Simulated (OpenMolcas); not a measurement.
## Geometry relaxation of HBr (part 1 of 3)

The run: geometry relaxation of HBr, SMILES Br. Method and program: CASSCF/ANO-RCC-VDZ, DKH2 (OpenMolcas 26.06).

The geometry comes from this level: PBE0-D4/def2-TZVP.

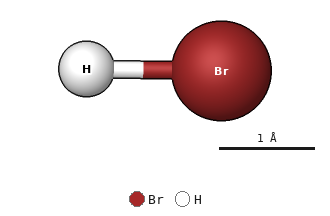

*The starting structure (ball-and-stick view, seen at an oblique angle).*

Bond lengths as drawn: Br–H 1.42 Å.

## Input file
```
* BrH CASSCF

&GATEWAY
  Coord
  2
  bohr
  Br    -1.13992059     0.41188471    -0.57646095
  H      1.13992059    -0.41188471     0.57646095
  Basis = ANO-RCC-VDZ
  Group = NoSym
  RICD
>>> COPY $CurrDir/step2.RasOrb $Project.RasOrb
>>> EXPORT MOLCAS_MAXITER=40
>>> Do While

&SEWARD

&RASSCF
  FileOrb = $Project.RasOrb
  Spin = 1
  Nactel = 8 0 0
  Inactive = 14
  Ras2 = 5
  OrbListing = Nothing

&SLAPAF
>>> EndDo
```

Command:
```bash
export MOLCAS_MEM=1860
pymolcas step11.inp > step11.log
```

## Output
```
--- Start Module: gateway ---

                                              &GATEWAY

                       available to each process: 1.9 GB of memory, 1 thread

++    Symmetry information:
      ---------------------

                    Character Table for C1

                             E
                    a        1  x, y, xy, Rz, z, xz, Ry, yz, Rx, I
--

++    Basis set information:
      ----------------------

      Basis set label: BR.ANO-RCC...5S4P1D.

      Electronic valence basis set:
      ------------------
      Associated Effective Charge  35.000000 au
      Associated Actual Charge     35.000000 au
      Nuclear Model: Point charge

      Shell  nPrim  nBasis  Cartesian Spherical Contaminant
         s      20       5        X
         p      17       4        X
         d      11       1                 X

      Basis set label: H.ANO-RCC...2S.

      Electronic valence basis set:
      ------------------
      Associated Effective Charge   1.000000 au
      Associated Actual Charge      1.000000 au
      Nuclear Model: Point charge

      Shell  nPrim  nBasis  Cartesian Spherical Contaminant
         s       8       2        X
--

++    Molecular structure info:
      -------------------------

                    ************************************************
                    **** Cartesian Coordinates / bohr, angstrom ****
                    ************************************************

     Center  Label                x              y              z                     x              y              z
        1      BR1             -1.139921       0.411885      -0.576461             -0.603220       0.217960      -0.305050
        2      H2               1.139921      -0.411885       0.576461              0.603220      -0.217960       0.305050
--

            Nuclear Potential Energy             13.03875004 au

--- Stop Module: gateway /rc=_RC_ALL_IS_WELL_ ---
--- Module gateway spent 3 seconds ---

>>> COPY step2.RasOrb step11.RasOrb

>>> EXPORT MOLCAS_MAXITER = 40

--- Start Module: seward ---

                                              &SEWARD

                       available to each process: 1.9 GB of memory, 1 thread

               SEWARD will generate:
                  Multipole Moment integrals up to order  2
                  Kinetic Energy integrals
                  Nuclear Attraction integrals (point charge)
                  One-Electron Hamiltonian integrals
                  Velocity integrals
                  Relativistic Douglas-Kroll-Hess integrals:
                    - Parametrization         : EXP
                    - DKH order of Hamiltonian: 2
                    - DKH order of Properties : 0
                         - multipole moment operators
                         - electric potential operators
                         - contact operators
                  Orbital angular momentum around ( -1.1112   0.4015  -0.5619 )
                  Velocity quadrupole around ( -1.1112   0.4015  -0.5619 )
                  Atomic mean-field integrals
                  RI decomposed two-electron repulsion integrals stored Cholesky style
                   - acCD auxiliary basis
                   - CD Threshold:   1.00E-04

                   Integrals are discarded if absolute value <: 1.00E-14
                   Integral cutoff threshold is set to       <: 1.00E-16

            Nuclear Potential Energy             13.03875004 au

      Basis set specifications :
      Symmetry species         a
      Basis functions           24

--- Stop Module: seward /rc=_RC_ALL_IS_WELL_ ---
--- Module seward spent 1 second ---

--- Start Module: rasscf ---

                                              &RASSCF

                       available to each process: 1.9 GB of memory, 1 thread

      Header of the ONEINT file:
      --------------------------

      OrdInt status: non-squared

      Cartesian coordinates in angstrom:
      -----------------------------------------------------
      No.  Label        X            Y            Z
      -----------------------------------------------------
       1   BR1       -0.60322000   0.21796000  -0.30505000
       2   H2         0.60322000  -0.21796000   0.30505000
      -----------------------------------------------------
      Nuclear repulsion energy =   13.03875004

++    Wave function specifications:
      -----------------------------

      Number of closed shell electrons          28
      Number of electrons in active shells       8
      Max number of holes in RAS1 space          0
      Max nr of electrons in RAS3 space          0
      Number of inactive orbitals               14
      Number of active orbitals                  5
      Number of secondary orbitals               5
      Spin quantum number                      0.0
      State symmetry                             1
--

++    Orbital specifications:
      -----------------------

      Symmetry species                           1
                                                 a
      Frozen orbitals                            0
      Inactive orbitals                         14
      Active orbitals                            5
      RAS1 orbitals                              0
      RAS2 orbitals                              5
      RAS3 orbitals                              0
      Secondary orbitals                         5
      Deleted orbitals                           0
      Number of basis functions                 24
--

++    CI expansion specifications:
      ----------------------------

      Number of CSFs                            15
      Number of spin combinations               15
      Number of determinants                    25
      Number of root(s) required                 1
      Root chosen for geometry opt.              1
      CI root used                               1

      highest root included in the CI            1
      max. size of the explicit Hamiltonian     15
--

++    Optimization specifications:
      ----------------------------

      RASSCF algorithm: LK RI/DF
      Maximum number of macro iterations       200
      Maximum number of SX iterations          100
      Threshold for RASSCF energy            1.000E-08
      Threshold for max MO rotation          1.000E-01
      Threshold for max BLB element          1.000E-04
      Level shift parameter                  5.000E-01
      Make Quasi-Newton update
--

      The MO-coefficients are taken from the file:
      step11.RasOrb
      Title: RASSCF average (pseudo-natural) orbitals

      Total molecular charge    0.00

      ************************************************************************************************************************
      *                                            Wave function control section                                             *
      ************************************************************************************************************************

                                         RASSCF iterations: Energy and convergence statistics
                                         ----------------------------------------------------

          iter iter root      energy       change     param      element    value   shift minimum  type update hh:mm:ss
 Nr of preliminary CI iterations:   1
      Total energies have been shifted. Add                -2000.00 au
        1   1   26    1  -604.87221789    0.00E+00  -5.15E-01*  16  23 1  1.05E-01*  0.00   0.00    SX    NO    0:00:00
        2   1   18    1  -604.89858392   -2.64E-02*  9.42E-02   16  20 1  2.14E-02*  0.00   0.00    SX    NO    0:00:00
        3   1   17    1  -604.90055679   -1.97E-03*  3.83E-02   16  23 1  4.59E-03*  0.00   0.00    SX    NO    0:00:00
        4   1   16    1  -604.90083921   -2.82E-04*  1.72E-02   16  20 1  1.67E-03*  0.00   0.00    SX    NO    0:00:00
        5   1   12    1  -604.90088621   -4.70E-05*  1.17E-02   19  20 1  5.37E-04*  0.00   1.70    LS   YES    0:00:00
        6   1   13    1  -604.90089579   -9.58E-06* -1.30E-03   16  20 1 -3.08E-04*  0.00   1.03    QN   YES    0:00:00
        7   1   11    1  -604.90089606   -2.70E-07* -4.99E-04   16  20 1 -8.14E-05   0.00   1.38    QN   YES    0:00:00
        8   1    6    1  -604.90089609   -3.25E-08*  8.32E-05   16  23 1  1.28E-05   0.00   1.03    QN   YES    0:00:00
        9   1    5    1  -604.90089609   -4.40E-10   3.57E-05   16  23 1  5.09E-06   0.00   2.50    QN   YES    0:00:00
      Convergence after  9 iterations
       10   1    5    1  -604.90089609   -6.46E-11   3.57E-05   12  21 1 -6.04E-07   0.00   2.50    QN   YES    0:00:00

      ************************************************************************************************************************
                                                      Wave function printout:
                       occupation of active orbitals, and spin coupling of open shells (u,d: Spin up or down)
      ************************************************************************************************************************

      Note: transformation to natural orbitals
      has been made, which may change the order of the CSFs.

      printout of CI-coefficients larger than  0.05 for root  1
      energy=   -2604.900896
      conf/sym  11111     Coeff  Weight
             1  22220  -0.99120 0.98247
            13  20222   0.13054 0.01704

      Natural orbitals and occupation numbers for root  1
      sym 1:   1.999491   1.965921   1.999762   1.999762   0.035065

      ************************************************************************************************************************
      *                                                    Final results                                                     *
      ************************************************************************************************************************

++    Final optimization conditions:
      ------------------------------

      Average CI energy                           -2604.90089609
      RASSCF energy for state  1                  -2604.90089609
      Super-CI energy                                -0.00000000
      RASSCF energy change                           -0.00000000
      Max change in MO coefficients               4.147E-05
      Max non-diagonal density matrix element     3.565E-05
      Maximum BLB matrix element                 -6.043E-07
      (orbital pair  12,  21 in symmetry   1)
      Norm of electronic gradient            1.587E-06
--

      Final state energy(ies):
      ------------------------

::    RASSCF root number  1 Total energy:  -2604.90089609
      Von Neumann Entropy (Root   1) =  0.12736

      Mulliken population analysis for root number:  1
      -----------------------------------------------

++    Molecular charges:
      ------------------

      Mulliken charges per centre
      ---------------------------

                BR1     H2
      Total   35.0972  0.9028

      N-E     -0.0972  0.0972

      Total electronic charge=   36.000000

      Total            charge=   -0.000000
--

      Expectation values of various properties for root number:  1
      -----------------------------------------------------------

++    Molecular properties:
      ---------------------

      Charge (e):
                      =   -0.0000
      Dipole Moment (debye):
      Origin of the operator (angstrom)=   -0.5880    0.2125   -0.2974
                   X=  1.1517E+00               Y= -4.1615E-01               Z=  5.8243E-01           Total=  1.3560E+00
      Quadrupole Moment (debye*angstrom):
      Origin of the operator (angstrom)=   -0.5880    0.2125   -0.2974
                  XX= -1.7177E+01              XY= -1.0199E+00              XZ=  1.4274E+00              YY= -1.9631E+01
                  YZ= -5.1574E-01              ZZ= -1.9278E+01
      In traceless form (debye*angstrom)
                  XX=  2.2774E+00              XY= -1.5298E+00              XZ=  2.1410E+00              YY= -1.4037E+00
                  YZ= -7.7362E-01              ZZ= -8.7370E-01
--

      LoProp population analysis for root number:  1
      -----------------------------------------------

++    LoProp analysis:
      ----------------

++    Static properties:
      ------------------

      LoProp Charges per center

                   BR1      H2
      Nuclear     35.0000   1.0000
      Electronic -35.1183  -0.8817

      Total       -0.1183   0.1183
--

      Natural Bond Order analysis for root number:  1

++    Natural Bond Order analysis
      ---------------------------
      Based on LoProp computed density
      -------------------------------------------------------------------------------------
      Atom A       Atom B       Bond Order
      -------------------------------------------------------------------------------------
      NBO located      1.019 non-bonded electrons on atom BR1
      NBO located      0.991 non-bonded electrons on atom BR1
      NBO located      0.999 non-bonded electrons on atom BR1
      NBO located      1.000 non-bonded electrons on atom BR1
      NBO located      1.000 non-bonded electrons on atom BR1
      NBO located      1.000 non-bonded electrons on atom BR1
      NBO located      1.000 non-bonded electrons on atom BR1
      NBO located      1.000 non-bonded electrons on atom BR1
      NBO located      1.000 non-bonded electrons on atom BR1
      NBO located      1.000 non-bonded electrons on atom BR1
      NBO located      1.000 non-bonded electrons on atom BR1
      NBO located      1.000 non-bonded electrons on atom BR1
      NBO located      1.000 non-bonded electrons on atom BR1
      NBO located      1.000 non-bonded electrons on atom BR1
      NBO located      1.000 non-bonded electrons on atom BR1
      The remaining    3.207 electrons are to be considered as diffuse
--

--

      Average orbitals are written to the RASORB file
      Natural orbitals for root   1 are written to the RASORB.1 file
      Spin density orbitals for root   1 are written to the SPDORB.1 file

--- Stop Module: rasscf /rc=_RC_ALL_IS_WELL_ ---

--- Start Module: slapaf ---

                                              &SLAPAF

                       available to each process: 1.9 GB of memory, 1 thread

--- Stop Module: slapaf /rc=_RC_INVOKED_OTHER_MODULE_ ---

--- Start Module: alaska ---

                                              &ALASKA

                       available to each process: 1.9 GB of memory, 1 thread

                     Threshold for contributions to the gradient: 1.000E-07

                    ********************************************
                    * Symmetry Adapted Cartesian Displacements *
                    ********************************************

           Irreducible representation : a
           Basis function(s) of irrep: x, y, xy, Rz, z, xz, Ry, yz, Rx, I

 Basis Label        Type   Center Phase
   1   BR1          x         1     1
   2   BR1          y         1     1
   3   BR1          z         1     1
   4   H2           x         2     1
   5   H2           y         2     1
   6   H2           z         2     1

                     No automatic utilization of translational and rotational invariance of the energy is employed.

 RI-ERI gradients!

 **************************************************
 *              Molecular gradients               *
 **************************************************

  Irreducible representation: a
 ------------------------------------------------------------------------------------------
                              X                       Y                       Z
 ------------------------------------------------------------------------------------------
  BR1               2.07991528894365E-02   -7.51530688233526E-03    1.05181883186236E-02
  H2               -2.07991528894347E-02    7.51530688233526E-03   -1.05181883186236E-02
 ------------------------------------------------------------------------------------------

--- Stop Module: alaska /rc=_RC_ALL_IS_WELL_ ---

--- Start Module: slapaf ---

                                              &SLAPAF

                       available to each process: 1.9 GB of memory, 1 thread

++       Slapaf input parameters:
         ------------------------

 Maximum number of iterations:                40
 Convergence test a la Schlegel.
 Convergence criterion on gradient/para.<=: 3.0E-04
 Convergence criterion on step/parameter<=: 3.0E-04
 Convergence criterion on energy change <=: 0.0E+00
 Parameters for step-restricted optimization
 Maximum step length (initial seed):       3.00E-01

 -RFO activated with parameters:
   Maximum number of data points used in RFO:      5
 Line search is performed

 -Optimization for minimum.
  Optimization method: RS-RFO.

 -Initial Hessian guessed by Hessian Model Function (HMF).
  HMF augmented with weak interactions.

 -Hessian update method: Broyden-Fletcher-Goldfarb-Shanno
  Maximum number of points in Hessian update:  5

 -Relaxation will be done on non-redundant internal coordinates, based on
  force constant weighted redundant internal coordinates.

--

 ******************************************
 * Statistics of the internal coordinates *
 ******************************************
 Translations and Rotations:         0
 Bonds                     :         1
 Angles                    :         0
 Torsions                  :         0
 Out-of-plane angles       :         0
```

The OpenMolcas run behind this (2 atoms in its input) took 16 s (wall time) on one thread of Intel Xeon Platinum 8259CL (Skylake/Cascade Lake). The host was shared, so the time is rough.
